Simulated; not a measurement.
# Geometry relaxation of C$_{2}$H$_{9}$AlS (part 2 of 3)

C$_{2}$H$_{9}$AlS; RKS BLYP-D4/def2-SVP.

Geometry of the input (Å):
```
Al -0.1061  -0.1506  -0.1729
S  1.7719  1.1961  -1.0242
C  -1.3194  1.0019  0.8327
C  0.6579  -1.8611  0.3717
H  0.6059  0.5226  -1.7957
H  -0.4249  -0.1244  -1.8434
H  1.0834  2.3483  -0.9644
H  -0.8646  1.3176  1.7771
H  -1.5911  1.9032  0.2766
H  -2.2490  0.4797  1.0794
H  1.1848  -1.7677  1.3266
H  -0.1195  -2.6209  0.5003
H  1.3706  -2.2447  -0.3638
```

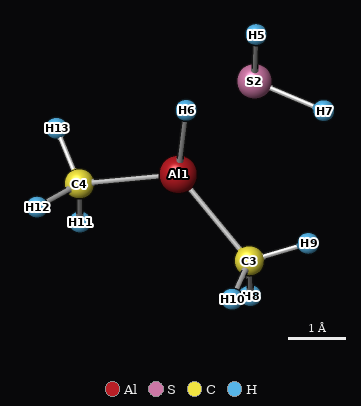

The geometry at step 13 of the log (ball-and-stick view, seen at a tilt; atoms are numbered from 1 in the order of the input).

### Trajectory as extended XYZ, continued
```
13
Properties=species:S:1:pos:R:3:forces:R:3 step=4 energy=-19644.60985
Al   -0.1261   -0.1618   -0.1772   -0.0471  -0.0445  -0.0377
S     1.8083    1.2181   -1.0508   -0.0976   0.0090  -0.0683
C    -1.3386    1.0035    0.8499    0.0117   0.0190   0.0105
C     0.6611   -1.8786    0.3792    0.0125  -0.0011   0.0165
H     0.6368    0.5427   -1.8302    0.1247   0.0685   0.0524
H    -0.4376   -0.1312   -1.8526   -0.0222  -0.0129   0.0384
H     1.1160    2.3960   -1.0205    0.0261  -0.0332   0.0036
H    -0.8827    1.3066    1.8177   -0.0089  -0.0067  -0.0154
H    -1.6030    1.9314    0.2995    0.0008  -0.0127   0.0094
H    -2.2916    0.4826    1.0886    0.0104   0.0071  -0.0042
H     1.1878   -1.7859    1.3537   -0.0097  -0.0034  -0.0138
H    -0.1232   -2.6569    0.5032    0.0108   0.0062  -0.0007
H     1.3928   -2.2665   -0.3606   -0.0116   0.0050   0.0095
13
Properties=species:S:1:pos:R:3:forces:R:3 step=5 energy=-19644.61505
Al   -0.1362   -0.1730   -0.1843   -0.0972  -0.0461  -0.0508
S     1.8073    1.2320   -1.0570   -0.1183  -0.0748  -0.0922
C    -1.3360    1.0017    0.8481    0.0185   0.0069   0.0151
C     0.6578   -1.8843    0.3824    0.0291   0.0174   0.0229
H     0.6458    0.5645   -1.8226    0.2126   0.0908   0.0149
H    -0.4473   -0.1450   -1.8538   -0.0307  -0.0077   0.0798
H     1.1206    2.4104   -1.0289   -0.0096   0.0118   0.0234
H    -0.8784    1.2970    1.8170   -0.0040  -0.0022  -0.0023
H    -1.5951    1.9337    0.3029    0.0042  -0.0073  -0.0019
H    -2.2926    0.4873    1.0852    0.0010   0.0008  -0.0008
H     1.1828   -1.7855    1.3567   -0.0016  -0.0039  -0.0014
H    -0.1209   -2.6678    0.5090   -0.0018   0.0158  -0.0072
H     1.3922   -2.2709   -0.3548   -0.0021  -0.0015   0.0003
13
Properties=species:S:1:pos:R:3:forces:R:3 step=6 energy=-19644.62422
Al   -0.1494   -0.1840   -0.1928   -0.1331  -0.0612  -0.0693
S     1.8099    1.2423   -1.0663   -0.1787  -0.1206  -0.1179
C    -1.3344    0.9998    0.8480    0.0266   0.0076   0.0242
C     0.6554   -1.8874    0.3856    0.0425   0.0259   0.0333
H     0.6626    0.5849   -1.8227    0.2993   0.1302   0.0079
H    -0.4625   -0.1596   -1.8544   -0.0373  -0.0080   0.1121
H     1.1231    2.4199   -1.0318   -0.0150   0.0222   0.0311
H    -0.8750    1.2865    1.8186   -0.0052  -0.0023  -0.0030
H    -1.5872    1.9366    0.3077    0.0062  -0.0101  -0.0040
H    -2.2955    0.4923    1.0828    0.0023   0.0000  -0.0013
H     1.1771   -1.7828    1.3611   -0.0013  -0.0052  -0.0014
H    -0.1182   -2.6761    0.5126   -0.0042   0.0241  -0.0111
H     1.3941   -2.2723   -0.3484   -0.0021  -0.0026  -0.0003
13
Properties=species:S:1:pos:R:3:forces:R:3 step=7 energy=-19644.64093
Al   -0.1680   -0.1992   -0.2045   -0.1737  -0.0801  -0.0864
S     1.8146    1.2569   -1.0781   -0.2402  -0.1706  -0.1413
C    -1.3324    0.9968    0.8482    0.0373   0.0072   0.0310
C     0.6519   -1.8913    0.3900    0.0568   0.0382   0.0453
H     0.6869    0.6144   -1.8248    0.3870   0.1669  -0.0091
H    -0.4852   -0.1815   -1.8554   -0.0407  -0.0048   0.1471
H     1.1284    2.4337   -1.0362   -0.0222   0.0382   0.0425
H    -0.8703    1.2726    1.8206   -0.0055  -0.0028  -0.0034
H    -1.5773    1.9394    0.3143    0.0082  -0.0126  -0.0068
H    -2.2989    0.4981    1.0806    0.0017  -0.0011  -0.0009
H     1.1688   -1.7789    1.3670   -0.0005  -0.0064   0.0000
H    -0.1148   -2.6870    0.5176   -0.0076   0.0329  -0.0155
H     1.3963   -2.2739   -0.3394   -0.0007  -0.0048  -0.0026
13
Properties=species:S:1:pos:R:3:forces:R:3 step=8 energy=-19644.66657
Al   -0.1938   -0.2197   -0.2194   -0.2009  -0.0972  -0.0933
S     1.8238    1.2774   -1.0932   -0.2831  -0.2173  -0.1432
C    -1.3304    0.9921    0.8489    0.0495   0.0030   0.0300
C     0.6466   -1.8961    0.3960    0.0660   0.0545   0.0554
H     0.7203    0.6544   -1.8308    0.4386   0.1828  -0.0458
H    -0.5164   -0.2121   -1.8572   -0.0355   0.0057   0.1750
H     1.1378    2.4527   -1.0410   -0.0312   0.0628   0.0563
H    -0.8638    1.2551    1.8225   -0.0027  -0.0039  -0.0014
H    -1.5664    1.9413    0.3227    0.0099  -0.0123  -0.0114
H    -2.3030    0.5046    1.0799   -0.0029  -0.0038   0.0013
H     1.1580   -1.7730    1.3744    0.0014  -0.0057   0.0053
H    -0.1106   -2.7010    0.5252   -0.0133   0.0400  -0.0195
H     1.3979   -2.2755   -0.3278    0.0043  -0.0086  -0.0087
13
Properties=species:S:1:pos:R:3:forces:R:3 step=9 energy=-19644.69611
Al   -0.2247   -0.2434   -0.2349   -0.1887  -0.1004  -0.0837
S     1.8370    1.3009   -1.1117   -0.2722  -0.2324  -0.1035
C    -1.3291    0.9858    0.8506    0.0572  -0.0051   0.0178
C     0.6400   -1.9008    0.4034    0.0630   0.0681   0.0578
H     0.7600    0.7005   -1.8463    0.4070   0.1567  -0.1001
H    -0.5512   -0.2465   -1.8590   -0.0285   0.0192   0.1776
H     1.1501    2.4735   -1.0439   -0.0378   0.0876   0.0676
H    -0.8564    1.2349    1.8246    0.0033  -0.0056   0.0022
H    -1.5558    1.9417    0.3326    0.0106  -0.0088  -0.0165
H    -2.3080    0.5107    1.0816   -0.0108  -0.0064   0.0053
H     1.1447   -1.7655    1.3833    0.0036  -0.0022   0.0131
H    -0.1060   -2.7161    0.5340   -0.0188   0.0421  -0.0210
H     1.3991   -2.2757   -0.3142    0.0120  -0.0127  -0.0167
13
Properties=species:S:1:pos:R:3:forces:R:3 step=10 energy=-19644.74474
Al   -0.3123   -0.3061   -0.2685    0.0643  -0.0065   0.2292
S     1.8597    1.3342   -1.1568    0.3977   0.2981   0.5699
C    -1.3268    0.9733    0.8567    0.0009  -0.0566  -0.0297
C     0.6305   -1.9048    0.4235   -0.0164   0.0414  -0.0032
H     0.8909    0.8146   -1.9348   -0.4221  -0.2179  -0.6982
H    -0.6482   -0.3232   -1.8441   -0.0844   0.0008  -0.0837
H     1.1683    2.5063   -1.0170    0.0415  -0.0824   0.0230
H    -0.8391    1.1959    1.8299    0.0072  -0.0226  -0.0295
H    -1.5329    1.9401    0.3486    0.0183  -0.0262  -0.0032
H    -2.3206    0.5269    1.0902    0.0030   0.0298   0.0255
H     1.1191   -1.7478    1.4085   -0.0211   0.0177  -0.0127
H    -0.0944   -2.7417    0.5490    0.0171   0.0205   0.0051
H     1.4057   -2.2677   -0.2850   -0.0061   0.0038   0.0075
13
Properties=species:S:1:pos:R:3:forces:R:3 step=11 energy=-19644.80592
Al   -0.3088   -0.2956   -0.2654    0.1018   0.0101   0.1383
S     1.8394    1.2967   -1.1473    0.0535   0.0374   0.2748
C    -1.3285    0.9646    0.8713   -0.0135  -0.0148   0.0024
C     0.6300   -1.8900    0.4369    0.0014   0.0001  -0.0389
H     0.9783    0.8582   -2.1094   -0.0408   0.0574  -0.2531
H    -0.6797   -0.3158   -1.8271   -0.1193  -0.0526  -0.1376
H     1.1578    2.4704   -0.9836    0.0036  -0.0706  -0.0377
H    -0.8406    1.1807    1.8464   -0.0145  -0.0060  -0.0314
H    -1.5365    1.9334    0.3667    0.0086  -0.0240   0.0239
H    -2.3220    0.5125    1.1002    0.0364   0.0441   0.0190
H     1.1035   -1.7390    1.4309   -0.0281   0.0056  -0.0364
H    -0.1058   -2.7201    0.5442    0.0427   0.0017   0.0279
H     1.4129   -2.2559   -0.2639   -0.0318   0.0116   0.0487
13
Properties=species:S:1:pos:R:3:forces:R:3 step=12 energy=-19644.83479
Al   -0.3113   -0.2995   -0.2687    0.0381   0.0393  -0.0006
S     1.7956    1.2683   -1.0992   -0.3566  -0.3178  -0.6074
C    -1.3209    0.9572    0.8774   -0.0181  -0.0374  -0.0082
C     0.6258   -1.8855    0.4479   -0.0073   0.0016  -0.0638
H     1.0743    0.9404   -2.2582    0.4977   0.2664   0.6137
H    -0.7265   -0.3396   -1.8207   -0.1153  -0.0801  -0.0902
H     1.1417    2.4534   -0.9639   -0.0767   0.0868   0.0055
H    -0.8286    1.1693    1.8488    0.0093   0.0184   0.0331
H    -1.5292    1.9254    0.3755   -0.0011   0.0338   0.0038
H    -2.3136    0.5089    1.1098   -0.0016   0.0246   0.0335
H     1.0924   -1.7284    1.4422    0.0028   0.0062   0.0175
H    -0.1105   -2.7135    0.5550    0.0192  -0.0304   0.0390
H     1.4106   -2.2562   -0.2459    0.0095  -0.0115   0.0242
13
Properties=species:S:1:pos:R:3:forces:R:3 step=13 energy=-19644.89047
Al   -0.3467   -0.3250   -0.2991    0.0320  -0.0137  -0.0111
S     1.7796    1.2577   -1.1018   -0.1405  -0.0815  -0.0194
C    -1.3096    0.9487    0.8731   -0.0315   0.0110  -0.0182
C     0.6142   -1.8821    0.4526   -0.0049  -0.0425  -0.0421
H     1.2102    1.0678   -2.3309    0.1111   0.0757   0.0419
H    -0.8282   -0.4229   -1.8316   -0.0371  -0.0134  -0.0240
H     1.1094    2.4313   -0.9131   -0.0014   0.0015  -0.0108
H    -0.7923    1.1508    1.8343    0.0191   0.0082   0.0185
H    -1.5121    1.9240    0.3814   -0.0010   0.0337   0.0004
H    -2.3073    0.5254    1.1313    0.0164   0.0048   0.0164
H     1.0654   -1.6935    1.4491    0.0101   0.0136   0.0139
H    -0.0997   -2.7285    0.5744    0.0158   0.0057   0.0241
H     1.4171   -2.2536   -0.2198    0.0120  -0.0031   0.0104
13
Properties=species:S:1:pos:R:3:forces:R:3 step=14 energy=-19644.89666
Al   -0.4224   -0.3876   -0.3188    0.2403   0.2983  -0.2077
S     1.6916    1.2235   -1.0316    0.0746   0.0096   0.0652
C    -1.3100    0.9479    0.8522   -0.0799  -0.0630   0.1409
C     0.6031   -1.9022    0.4398   -0.0660  -0.0987   0.1348
H     1.3764    1.1697   -2.3554    0.0037  -0.0158  -0.0262
H    -0.8460   -0.4117   -1.8684   -0.1461  -0.1456  -0.0003
H     1.0467    2.4149   -0.8764   -0.0248  -0.0022   0.0221
H    -0.7172    1.1773    1.7662   -0.0261  -0.0305  -0.0214
H    -1.5385    1.9162    0.3548    0.0220  -0.0620  -0.0594
H    -2.2880    0.5475    1.2074    0.0246   0.0438   0.0280
H     1.0992   -1.6338    1.3998   -0.0378  -0.0113  -0.0432
H    -0.0820   -2.7531    0.6657    0.0562   0.0312   0.0072
H     1.3871   -2.3083   -0.2352   -0.0407   0.0462  -0.0402
13
Properties=species:S:1:pos:R:3:forces:R:3 step=15 energy=-19644.91481
Al   -0.4037   -0.3704   -0.3567    0.0580   0.0802   0.0494
S     1.7156    1.2346   -1.0049   -0.1243  -0.0350  -0.2354
C    -1.2938    0.9446    0.8406   -0.0730  -0.0186   0.0792
C     0.6002   -1.8861    0.4345   -0.0257  -0.0882   0.0879
H     1.3717    1.1705   -2.3333    0.1055   0.0367   0.2099
H    -0.9223   -0.4810   -1.8758   -0.0054  -0.0148  -0.0001
H     1.0348    2.4058   -0.8329    0.0056  -0.0264   0.0007
H    -0.6960    1.1716    1.7526   -0.0187  -0.0251  -0.0506
H    -1.5283    1.9131    0.3466    0.0060  -0.0167  -0.0237
H    -2.2705    0.5436    1.2022    0.0658   0.0220  -0.0160
H     1.0887   -1.6107    1.3967   -0.0270  -0.0042  -0.0609
H    -0.0849   -2.7374    0.6625    0.0403   0.0750  -0.0199
H     1.3882   -2.2979   -0.2321   -0.0071   0.0153  -0.0205
13
Properties=species:S:1:pos:R:3:forces:R:3 step=16 energy=-19644.91729
Al   -0.3985   -0.3682   -0.3562    0.0128   0.0344   0.0068
S     1.6961    1.2321   -0.9904   -0.0579  -0.0165  -0.1725
C    -1.2899    0.9473    0.8385   -0.0682  -0.0397   0.0599
C     0.6003   -1.8887    0.4332   -0.0353  -0.0457   0.0584
H     1.3844    1.1694   -2.3235    0.0789   0.0298   0.1441
H    -0.9154   -0.4805   -1.8784   -0.0043  -0.0128   0.0256
H     1.0032    2.3972   -0.8295    0.0041  -0.0165  -0.0006
H    -0.6893    1.1737    1.7474   -0.0047  -0.0073  -0.0178
H    -1.5181    1.9137    0.3388   -0.0049   0.0077  -0.0223
H    -2.2673    0.5529    1.2026    0.0513   0.0152  -0.0147
H     1.0975   -1.6099    1.3885   -0.0049  -0.0053  -0.0251
H    -0.0836   -2.7371    0.6697    0.0196   0.0567  -0.0165
H     1.3804   -2.3017   -0.2408    0.0134  -0.0001  -0.0253
13
Properties=species:S:1:pos:R:3:forces:R:3 step=17 energy=-19644.91366 accepted=F
Al   -0.4120   -0.3684   -0.3558   -0.0401  -0.0547  -0.0663
S     1.6954    1.2153   -1.0073   -0.0765   0.0619  -0.3759
C    -1.3033    0.9391    0.8505    0.0174   0.0430   0.0344
C     0.5922   -1.8851    0.4364    0.0215  -0.0189   0.0451
H     1.5299    1.2532   -2.3804    0.0154  -0.0431   0.4537
H    -0.9592   -0.5067   -1.8658    0.0051   0.0075   0.0400
H     0.9915    2.3729   -0.8338    0.0347  -0.0140  -0.0188
H    -0.6856    1.1833    1.7444   -0.0315  -0.0038  -0.0340
H    -1.5576    1.8977    0.3460    0.0011  -0.0115   0.0062
H    -2.2662    0.5340    1.2402    0.0614  -0.0100  -0.0322
H     1.1063   -1.5996    1.3815   -0.0107  -0.0184  -0.0372
H    -0.0916   -2.7277    0.6912    0.0083   0.0535  -0.0139
H     1.3601   -2.3079   -0.2472   -0.0062   0.0085  -0.0010
13
Properties=species:S:1:pos:R:3:forces:R:3 step=18 energy=-19644.92175
Al   -0.4048   -0.3612   -0.3525   -0.0037  -0.0061  -0.0100
S     1.6973    1.2347   -0.9794   -0.0017  -0.0356   0.0194
C    -1.3044    0.9413    0.8488   -0.0044   0.0040   0.0100
C     0.5974   -1.8838    0.4284    0.0113   0.0079   0.0040
H     1.4729    1.1640   -2.3233    0.0060   0.0322   0.0105
H    -0.9300   -0.4819   -1.8700   -0.0025   0.0010   0.0121
H     1.0025    2.4027   -0.8570   -0.0061  -0.0051  -0.0324
H    -0.6907    1.1877    1.7430   -0.0086   0.0061  -0.0014
H    -1.5598    1.8966    0.3405   -0.0054   0.0057   0.0025
H    -2.2652    0.5304    1.2335    0.0170  -0.0048  -0.0066
H     1.1242   -1.6031    1.3663   -0.0014  -0.0112  -0.0059
H    -0.0927   -2.7180    0.6880    0.0021   0.0121  -0.0025
H     1.3533   -2.3093   -0.2663   -0.0027  -0.0062   0.0004
13
Properties=species:S:1:pos:R:3:forces:R:3 step=19 energy=-19644.92402
Al   -0.4086   -0.3547   -0.3496    0.0217   0.0263  -0.0189
S     1.6933    1.2467   -0.9441   -0.0390   0.0208  -0.0089
C    -1.3096    0.9406    0.8588    0.0106   0.0087   0.0014
C     0.5999   -1.8798    0.4181   -0.0050  -0.0079  -0.0045
H     1.5643    1.1331   -2.2974    0.0188  -0.0142   0.0012
H    -0.9406   -0.4576   -1.8659    0.0007  -0.0133   0.0129
H     0.9548    2.3945   -0.9215    0.0157  -0.0048   0.0067
H    -0.6956    1.2012    1.7483    0.0016  -0.0060   0.0093
H    -1.5848    1.8913    0.3516   -0.0099  -0.0082  -0.0038
H    -2.2592    0.5120    1.2500   -0.0077   0.0010   0.0061
H     1.1548   -1.6026    1.3405   -0.0011   0.0031  -0.0061
H    -0.0979   -2.6988    0.7032   -0.0013  -0.0088   0.0021
H     1.3291   -2.3260   -0.2921   -0.0051   0.0032   0.0025
13
Properties=species:S:1:pos:R:3:forces:R:3 step=20 energy=-19644.92265 accepted=F
Al   -0.4127   -0.3440   -0.3451    0.0029   0.0271  -0.0311
S     1.6757    1.2700   -0.8985   -0.1535   0.2056  -0.3215
C    -1.3199    0.9361    0.8750    0.0130   0.0283  -0.0103
C     0.5984   -1.8765    0.4049    0.0387  -0.0202  -0.0194
H     1.6967    1.0871   -2.2634   -0.0019   0.0168   0.3022
H    -0.9549   -0.4404   -1.8579    0.0043  -0.0111   0.0085
H     0.9170    2.4124   -1.0143    0.1523  -0.2276   0.0265
H    -0.6987    1.2178    1.7532   -0.0070  -0.0083   0.0047
H    -1.6269    1.8765    0.3647   -0.0031  -0.0327   0.0185
H    -2.2517    0.4841    1.2829   -0.0038   0.0102   0.0059
H     1.1923   -1.6012    1.3047   -0.0236  -0.0139  -0.0354
H    -0.1076   -2.6771    0.7234    0.0234   0.0026  -0.0034
H     1.2923   -2.3446   -0.3295   -0.0416   0.0233   0.0548
13
Properties=species:S:1:pos:R:3:forces:R:3 step=21 energy=-19644.92390 accepted=F
Al   -0.3999   -0.3408   -0.3497   -0.0614  -0.0767   0.0413
S     1.6818    1.2792   -0.9224   -0.0163  -0.0198  -0.0180
C    -1.3092    0.9394    0.8696   -0.0111  -0.0022  -0.0189
C     0.5913   -1.8828    0.4099    0.0455   0.0475   0.0027
H     1.6270    1.1054   -2.2752    0.0116   0.0074   0.0200
H    -0.9432   -0.4769   -1.8566    0.0021   0.0477  -0.0297
H     0.9392    2.4231   -0.9811   -0.0010  -0.0183  -0.0086
H    -0.6926    1.2059    1.7557    0.0010   0.0186  -0.0079
H    -1.6035    1.8831    0.3602    0.0088   0.0168   0.0229
H    -2.2514    0.5005    1.2688    0.0132  -0.0160  -0.0106
H     1.1562   -1.6053    1.3258    0.0128  -0.0257   0.0127
H    -0.1078   -2.6988    0.7018   -0.0094   0.0278  -0.0106
H     1.3121   -2.3320   -0.3068    0.0042  -0.0070   0.0048
13
Properties=species:S:1:pos:R:3:forces:R:3 step=22 energy=-19644.92502
Al   -0.4078   -0.3500   -0.3492   -0.0006   0.0040  -0.0061
S     1.6835    1.2537   -0.9347   -0.0110   0.0126  -0.0129
C    -1.3108    0.9400    0.8638    0.0009   0.0018  -0.0015
C     0.5980   -1.8793    0.4147    0.0053   0.0061  -0.0028
H     1.5957    1.1202   -2.2900    0.0103  -0.0064   0.0155
H    -0.9428   -0.4603   -1.8630   -0.0034  -0.0012   0.0015
H     0.9502    2.4048   -0.9467    0.0054  -0.0096  -0.0025
H    -0.6953    1.2032    1.7516    0.0000   0.0007   0.0024
H    -1.5943    1.8882    0.3565   -0.0029  -0.0018   0.0037
H    -2.2569    0.5063    1.2585   -0.0011  -0.0021   0.0028
H     1.1573   -1.6031    1.3347    0.0008  -0.0030  -0.0014
H    -0.1004   -2.6970    0.7023   -0.0015  -0.0004  -0.0007
H     1.3235   -2.3266   -0.2986   -0.0023  -0.0006   0.0020
```

Cost: a run of the BLYP-D4/def2-SVP relaxation behind this (13 atoms in its input) took 40 s (wall time) on 4 threads of Arm Neoverse V2. The command was `dft run in.yaml --threads 4 --pin off --events-out ev --progress --plain --max-ram 9574MiB`. The host was shared, and the program was a development build.
